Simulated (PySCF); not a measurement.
**BH (SMILES [BH]) at BCCD(T)/ccECP-cc-pVDZ (core potential)**

Aim: the energy change on altering one bond length of BH at BCCD(T)/ccECP-cc-pVDZ (core potential), from 2 runs. Input form: a Python script.

The results are computed with PySCF 2.14.0.

12 further runs of the same task are left out: 12 set aside as unsound or not needed.

## Step 1: Starting point

The species is BH (2 atoms), meant as a singlet with charge 0. SMILES: `[BH]`. Geometry: the measured bond length.

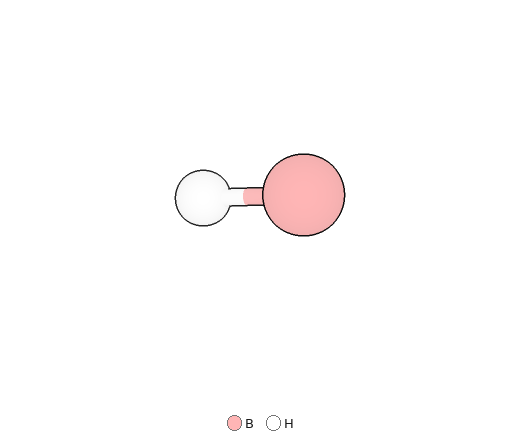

Viewed from a chosen angle; boron pink, hydrogen white.

## Step 2: A single-point energy at BCCD(T)/ccECP-cc-pVDZ (core potential)

Input file job.py:

```python
from pyscf import gto, scf, cc
from pyscf.cc.bccd import bccd_kernel_

system = gto.M(
    atom=[
    ('B', (0.000000, 0.000000, 0.000000)),
    ('H', (0.000000, 0.000000, 1.232400)),
],
    basis='ccecp-cc-pvdz',
    max_memory=1860,
    verbose=4,
    ecp={'B': 'ccecp', 'H': 'ccecp'},
    spin=0,
)

mf = scf.RHF(system)
mf.conv_tol = 1e-10
mf.kernel()
if not mf.converged:
    mf = mf.newton().run(mf.mo_coeff, mf.mo_occ)

mycc = cc.CCSD(mf).run()
mycc = bccd_kernel_(mycc, diis=True)
e_t = mycc.ccsd_t()
e_final = mycc.e_tot + e_t
print('Final energy', e_final)
```

On the command line:

```
$ OMP_NUM_THREADS=1 python job.py
```

Log:

```text
PySCF version 2.14.0

[INPUT] num. atoms = 2
[INPUT] num. electrons = 4
[INPUT] charge = 0
[INPUT] spin (= nelec alpha-beta = 2S) = 0
[INPUT] symmetry False subgroup None
[INPUT] Mole.unit = angstrom
[INPUT] Symbol           X                Y                Z      unit          X                Y                Z       unit  Magmom
[INPUT]  1 B      0.000000000000   0.000000000000   0.000000000000 AA    0.000000000000   0.000000000000   0.000000000000 Bohr   0.0
[INPUT]  2 H      0.000000000000   0.000000000000   1.232400000000 AA    0.000000000000   0.000000000000   2.328898475914 Bohr   0.0

nuclear repulsion = 1.28816263612463
number of shells = 8
number of NR pGTOs = 57
number of NR cGTOs = 18
basis = ccecp-cc-pvdz
ecp = {'B': 'ccecp', 'H': 'ccecp'}

[... 33 lines left out ...]
converged SCF energy = -3.13914652900856
[... 11 lines left out ...]
Init t2, MP2 energy = -3.19980396833556  E_corr(MP2) -0.0606574393269936
[... 10 lines left out ...]
CCSD converged
[... 22 lines left out ...]
CCSD converged
[... 21 lines left out ...]
CCSD converged
[... 3 lines left out ...]
******** <class 'pyscf.cc.ccsd.CCSD'> ********
CC2 = 0
CCSD nocc = 2, nmo = 18
max_cycle = 50
direct = 0
conv_tol = 1e-07
conv_tol_normt = 1e-05
diis_space = 6
diis_start_cycle = 0
diis_start_energy_diff = 1e+09
Init E_corr(CCSD) = -0.089620053610027
cycle = 1  E_corr(CCSD) = -0.0896213746558902  dE = -1.32104586e-06  norm(t1,t2) = 4.04153e-05
cycle = 2  E_corr(CCSD) = -0.0896212255378623  dE = 1.49118028e-07  norm(t1,t2) = 7.56364e-06
cycle = 3  E_corr(CCSD) = -0.0896210914326458  dE = 1.34105217e-07  norm(t1,t2) = 2.58573e-06
cycle = 4  E_corr(CCSD) = -0.0896210150860939  dE = 7.63465519e-08  norm(t1,t2) = 5.81951e-07
CCSD converged
E(CCSD) = -3.227817811421605  E_corr = -0.08962101508609388
BCC iter:    2  E:      -3.227817811422  dE:    1.058e-07  |t1|:    1.357e-06
CCSD(T) correction = -0.00136288266717283
Final energy -3.2291806940887793
```

Run time: 0.74 s. Hardware: 1 thread of Arm Neoverse V2, shared host; peak memory 0.12 GiB.

## Step 3: The distorted shape at the same level

Input file job.py:

```python
from pyscf import gto, scf, cc
from pyscf.cc.bccd import bccd_kernel_

system = gto.M(
    atom=[
    ('B', (0.000000, 0.000000, -0.246500)),
    ('H', (0.000000, 0.000000, 1.232400)),
],
    ecp='ccecp',
    max_memory=1860,
    verbose=4,
    basis='ccecp-cc-pvdz',
)

mf = scf.RHF(system)
mf.conv_tol = 1e-10
mf.kernel()
if not mf.converged:
    mf = mf.newton().run(mf.mo_coeff, mf.mo_occ)

mycc = cc.CCSD(mf).run()
mycc = bccd_kernel_(mycc, diis=True)
e_t = mycc.ccsd_t()
e_tot = mycc.e_tot + e_t
print('E(%s) = %.9f' % ('BCCD(T)', e_tot))
```

On the command line:

```
$ OMP_NUM_THREADS=1 python job.py
```

Log:

```text
PySCF version 2.14.0

[INPUT] num. atoms = 2
[INPUT] num. electrons = 4
[INPUT] charge = 0
[INPUT] spin (= nelec alpha-beta = 2S) = 0
[INPUT] symmetry False subgroup None
[INPUT] Mole.unit = angstrom
[INPUT] Symbol           X                Y                Z      unit          X                Y                Z       unit  Magmom
[INPUT]  1 B      0.000000000000   0.000000000000  -0.246500000000 AA    0.000000000000   0.000000000000  -0.465817489705 Bohr   0.0
[INPUT]  2 H      0.000000000000   0.000000000000   1.232400000000 AA    0.000000000000   0.000000000000   2.328898475914 Bohr   0.0

nuclear repulsion = 1.07345434631145
number of shells = 8
number of NR pGTOs = 57
number of NR cGTOs = 18
basis = ccecp-cc-pvdz
ecp = ccecp

[... 33 lines left out ...]
converged SCF energy = -3.12268734376269
[... 11 lines left out ...]
Init t2, MP2 energy = -3.18551814508705  E_corr(MP2) -0.0628308013243597
[... 12 lines left out ...]
CCSD converged
[... 24 lines left out ...]
CCSD converged
[... 21 lines left out ...]
CCSD converged
[... 3 lines left out ...]
******** <class 'pyscf.cc.ccsd.CCSD'> ********
CC2 = 0
CCSD nocc = 2, nmo = 18
max_cycle = 50
direct = 0
conv_tol = 1e-07
conv_tol_normt = 1e-05
diis_space = 6
diis_start_cycle = 0
diis_start_energy_diff = 1e+09
Init E_corr(CCSD) = -0.0941377636222487
cycle = 1  E_corr(CCSD) = -0.0941404384860473  dE = -2.6748638e-06  norm(t1,t2) = 6.59603e-05
cycle = 2  E_corr(CCSD) = -0.0941400803547826  dE = 3.58131265e-07  norm(t1,t2) = 1.23632e-05
cycle = 3  E_corr(CCSD) = -0.0941398094320292  dE = 2.70922753e-07  norm(t1,t2) = 4.54458e-06
cycle = 4  E_corr(CCSD) = -0.094139674622078  dE = 1.34809951e-07  norm(t1,t2) = 1.14944e-06
cycle = 5  E_corr(CCSD) = -0.0941396267019772  dE = 4.79201008e-08  norm(t1,t2) = 3.98532e-07
CCSD converged
E(CCSD) = -3.215517190498671  E_corr = -0.0941396267019772
BCC iter:    2  E:      -3.215517190499  dE:    3.084e-07  |t1|:    3.350e-06
CCSD(T) correction = -0.00159758547446533
E(BCCD(T)) = -3.217114776
```

It took 0.74 s on 1 thread of Arm Neoverse V2, shared host; peak memory 0.12 GiB.

## Step 4: Outcome

At BCCD(T)/ccECP-cc-pVDZ (core potential):

```
                                                         quantity        value
                                        first shape: total energy  -3.22918 Eh
                                  first shape: correlation energy    -90.0 mEh
                                      first shape: (T) correction    -1.36 mEh
                                    distorted shape: total energy  -3.21711 Eh
                              distorted shape: correlation energy    -94.4 mEh
                                  distorted shape: (T) correction    -1.60 mEh
energy change with the B1–H2 bond stretched from 1.232 to 1.479 Å     0.328 eV
```

What this shows: With the B1–H2 bond stretched from 1.232 to 1.479 Å the energy rises by 0.33 eV (31.7 kJ/mol). The first shape isn't relaxed at this level, so the change isn't measured from a minimum. The triples (first shape) make up 1.5 % of the correlation energy. The triples (distorted shape) make up 1.7 % of the correlation energy.
